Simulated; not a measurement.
# In on the Na site in NaCl: how the atoms around it move

In on the Na site in NaCl, a crystal with space group Fm3̄m: charge state +1, in a supercell of 64 atoms whose total spin moment was set to 1 μB. The atoms were relaxed with PBEsol.

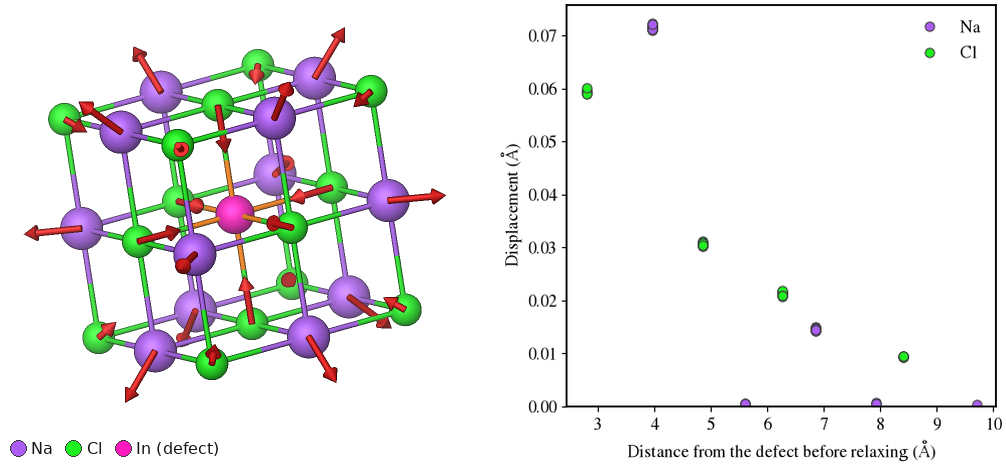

Left: the surroundings of the defect before relaxing, with arrows 21 times as long as the displacements. Right: how far each other atom moves.

The nearest neighbours of the In atom are six Cl. Their distance from it shrinks from 2.80 to 2.74 Å on average. The largest displacement of another atom is 0.07 Å; beyond 5.6 Å, half the shortest distance between a defect and its periodic image, no atom moves by more than 0.03 Å.

Measured cost: 66 s on 4 threads of Arm Neoverse V2, shared host (relaxation of atoms, PBEsol, spin-polarised, Na31InCl32, 64 atoms, charge +1, k-mesh 1×1×1, cutoff 420 eV).
